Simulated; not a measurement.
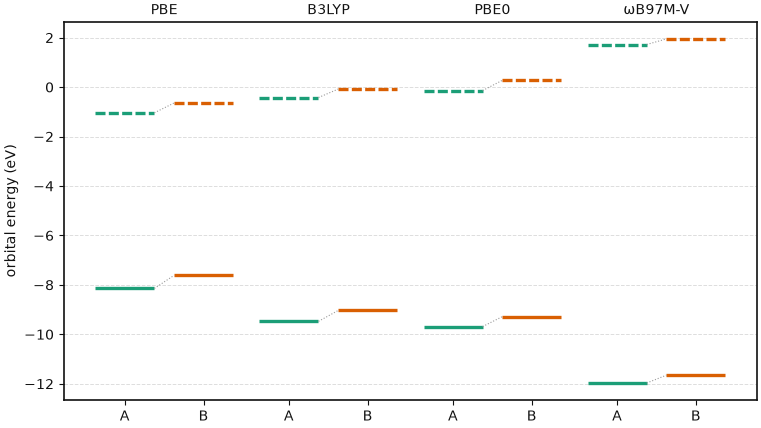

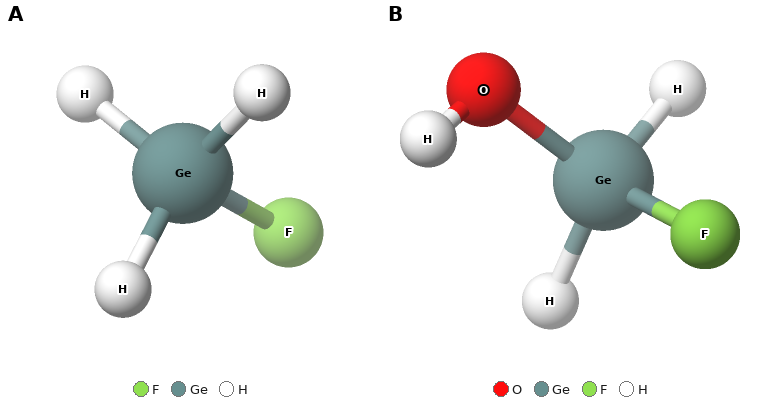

One change: A, GeH₃F (SMILES [F][GeH3]), becomes B, GeH₃OF (SMILES [OH][GeH2][F]). H on Ge is replaced by OH. HOMO (solid) and LUMO (dashed) computed in def2-TZVPP at PBE0-D4/def2-TZVP geometries, both minima by their frequencies, gas phase. Empty levels above zero depend strongly on the basis.

> What does the change do to HOMO and LUMO?

PBE: the HOMO rises by 0.53 eV, the LUMO rises by 0.40 eV, and the separation goes from 7.10 to 6.97 eV. B3LYP: the HOMO rises by 0.44 eV, the LUMO rises by 0.34 eV, and the separation goes from 9.05 to 8.96 eV. PBE0: the HOMO rises by 0.40 eV, the LUMO rises by 0.41 eV, and the separation goes from 9.55 to 9.56 eV. ωB97M-V: the HOMO rises by 0.32 eV, the LUMO rises by 0.23 eV, and the separation goes from 13.69 to 13.60 eV.

> Do the functionals agree on the effect?

They agree on the direction for both levels; the HOMO shift lies between 0.32 and 0.53 eV and the LUMO shift between 0.23 and 0.41 eV, while the separations themselves differ by up to 6.6 eV between functionals.
